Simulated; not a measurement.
CSZn2

Input

```
crystal:
  periodic: [false, false, false]
  atoms:
    - {symbol: C, position_ang: [-0.499094, 0.473965, -1.744459]}
    - {symbol: S, position_ang: [-1.466767, 0.857104, -0.556675]}
    - {symbol: Zn, position_ang: [1.037828, -0.910637, -0.906669]}
    - {symbol: Zn, position_ang: [-0.166598, -0.673452, 1.413481]}
basis:
  gaussian:
    orbitals: def2-TZVPD
hamiltonian:
  xc: pbe0
output: {forces: true, orbitals: {seedname: orbitals}}
```

Run with:

```sh
dft run input.yaml --threads 2 --pin off --max-ram 4350MiB --events-out events.jsonl --progress --plain --runs-dir runs
```

Geometry: PBE0-D3(BJ)/def2-SVP.

Level of theory: isolated molecule in a Gaussian basis; Kohn-Sham density functional theory, functional PBE0.

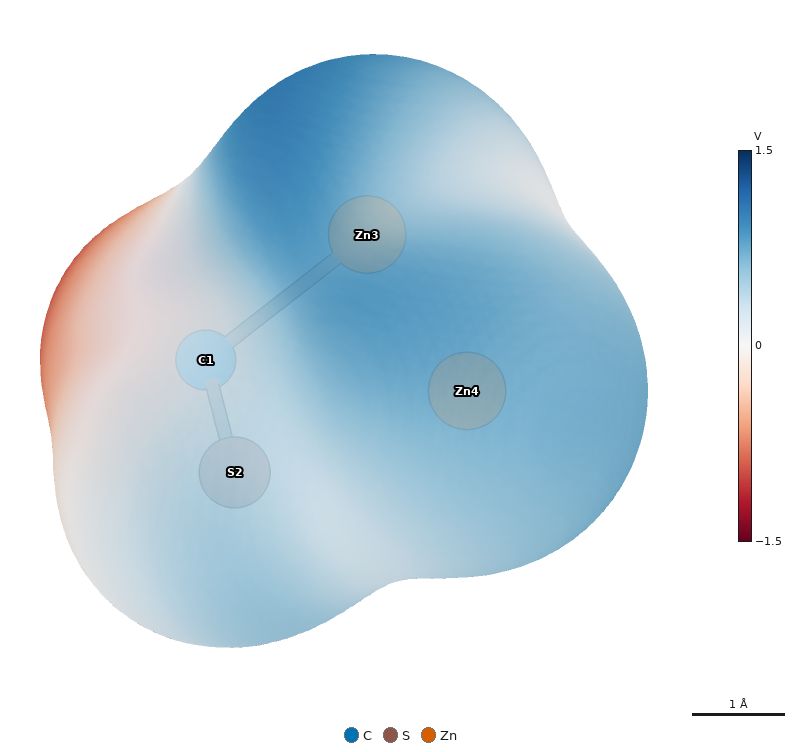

Figure 1. The molecular electrostatic potential painted on the density surface at 0.002 e/bohr³, seen at a tilt; the colour scale runs from red (negative) to blue (positive).

> Where is the surface potential most negative and most positive?

The most negative region (about −1.3 V) lies over C1, the most positive (about +1.0 V) over Zn3.

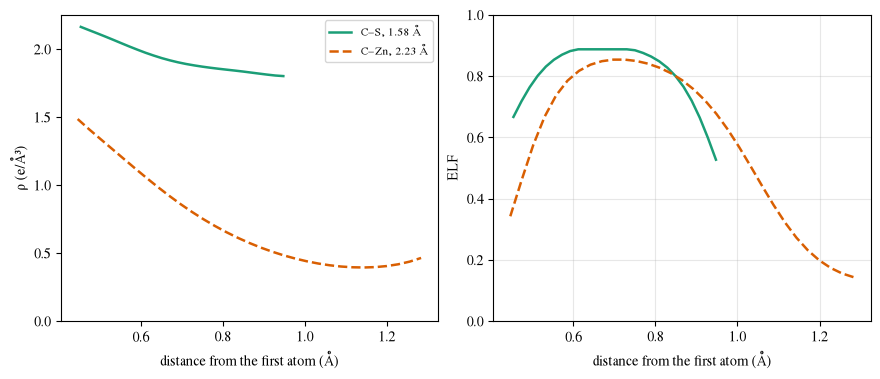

Figure 2. Electron density and ELF along straight lines between neighbouring atoms. The curves leave out the atomic cores.

> Compare the contacts.

C–S (1.58 Å): the density is about 1.9 e/Å³ at the midpoint; the ELF peaks at about 0.90 between the atoms; a covalent bond.
C–Zn (2.23 Å): the density is about 0.4 e/Å³ at the midpoint; the ELF peaks at about 0.85 in the valence shell of C, 0.7 Å from its nucleus, and is about 0.30 at the midpoint.

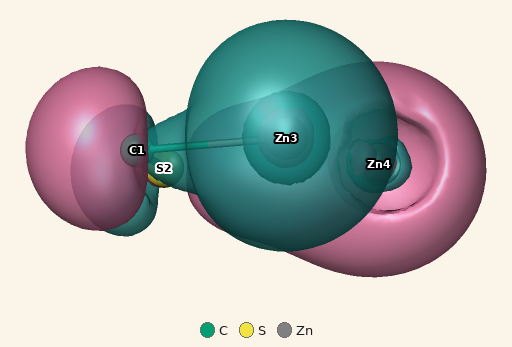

Figure 3. The HOMO at ±0.1 Å⁻³ᐟ² (teal and pink are the two phases), seen from one side.

> Describe this orbital and give its energy.

It lies mainly on Zn3 (about 35 %), Zn4 (about 30 %), C1 (about 20 %) and S2 (about 15 %); it is symmetric in the molecular plane (an in-plane orbital: σ, lone-pair or in-plane π type). Its energy is −5.71 eV.

Timing: the run behind this (4 atoms in its input) took 4.8 s of wall time on 2 threads of Intel Xeon 6975P-C (Granite Rapids). The host was shared, so the time is rough. The program was a development build.
